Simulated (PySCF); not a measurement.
**C₅H₉F₂ (SMILES CC(C)(C)[C](F)F) (doublet): density, localisation and related maps**

The calculation's input:

```
{"job": {"kind": "epr", "basis": "pcH-1"}, "charge": 0, "multiplicity": 2}
C      0.145076     1.341855    -0.737614
C     -0.022558     0.058924     0.080839
C     -0.485064    -1.092357    -0.838340
C      1.293360    -0.319106     0.766019
C     -1.062233     0.290168     1.130236
F     -2.257200     0.772232     0.749328
F     -1.262353    -0.666553     2.052234
H      0.478901     2.158641    -0.102650
H      0.883702     1.187055    -1.519461
H     -0.796439     1.626939    -1.200445
H      0.265930    -1.267288    -1.605005
H     -1.426573    -0.838993    -1.320142
H     -0.619982    -2.005909    -0.264009
H      1.633965     0.487814     1.410153
H      1.166895    -1.213880     1.370500
H      2.056973    -0.510598     0.016946
```

Run with:

```sh
OMP_NUM_THREADS=1 python probes_run.py task.json out
```

Geometry: GFN2-xTB.

All numbers below come from PySCF 2.14.0, density-fitted response routines, UKS B3LYP, pcH-1 on C F H, non-relativistic, mean-field spin-orbit, GIAO.

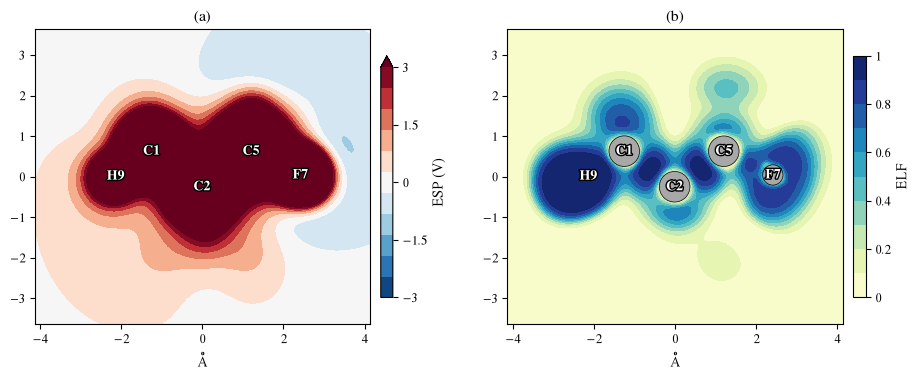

Figure 1. (a) molecular electrostatic potential; (b) ELF on the plane of atoms C2, C5 and F7. Grey discs cover the atomic cores in the ELF map.

> What does the map show?

- The plane passes through C, F and H nuclei.
- C–F (1.34 Å): the ELF peaks at about 0.85 between the atoms; a polar covalent bond.
- C–C (1.50 Å): the ELF peaks at about 0.95 between the atoms: a covalent bond.
- C–H (1.09 Å): the ELF climbs to about 1 towards the hydrogen, as it does in any bond to H: an ordinary covalent bond to hydrogen.
- C–C (1.53 Å): the ELF peaks at about 0.95 between the atoms: a covalent bond.
- The ELF also peaks beside F7, away from the bonds: non-bonding electrons, paired or unpaired.
- In this plane, outside the dense part of the molecule, the potential is most negative (−0.8 V) near F7.

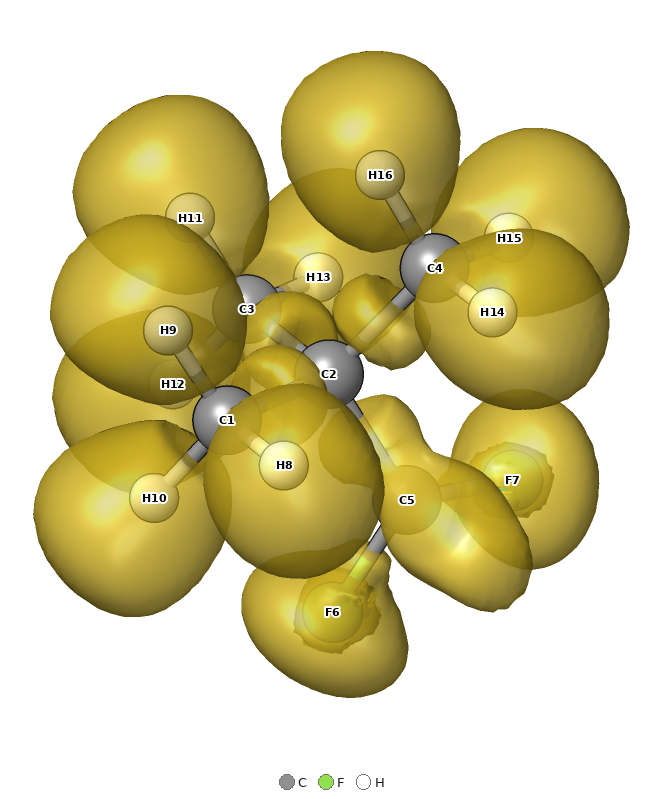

Figure 2. Isosurface of the electron localisation function at 0.75 (yellow), seen at an oblique angle. Only the valence region is drawn (cores and ρ < 0.01 e/Å³ removed).

> What do the ELF domains correspond to?

The surface consists of three regions between bonded C–C atoms (shared pairs), nine regions around hydrogen nuclei, one region on C in which the atom's valence shell and bonds are merged and two regions on F in which the atom's valence shell and bonds are merged.

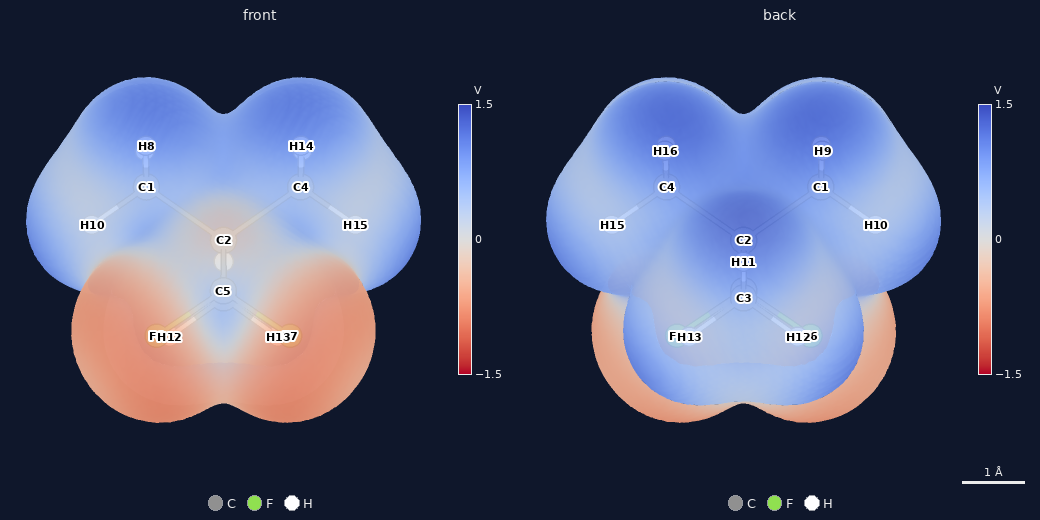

Figure 3. The electrostatic potential painted on the density surface at 0.004 e/bohr³, seen from the front and from behind; red is negative and blue positive.

> Describe the electrostatic potential map.

The most negative region (about −0.8 V) lies over F6 and F7, the most positive (about +1.2 V) over C5, H9, H11 and H16.

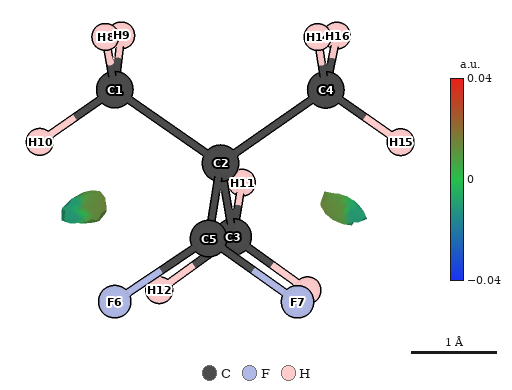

Figure 4. Non-covalent interaction (NCI) plot: the surface where the reduced density gradient is 0.5, for densities under 0.05 a.u., coloured by sign(λ₂)ρ; seen across its widest extent.

> Identify the weak interactions.

- Near H10, F6 and C1: mostly steric crowding (olive to red)
- Near H15, F7 and C4: mostly steric crowding (olive to red)

Time and hardware: the PySCF run behind this (16 atoms in its input) took 56 s of wall time on one thread of Arm Neoverse V2, with a peak memory of 0.97 GiB. The host was shared with other jobs, which can slow a run.
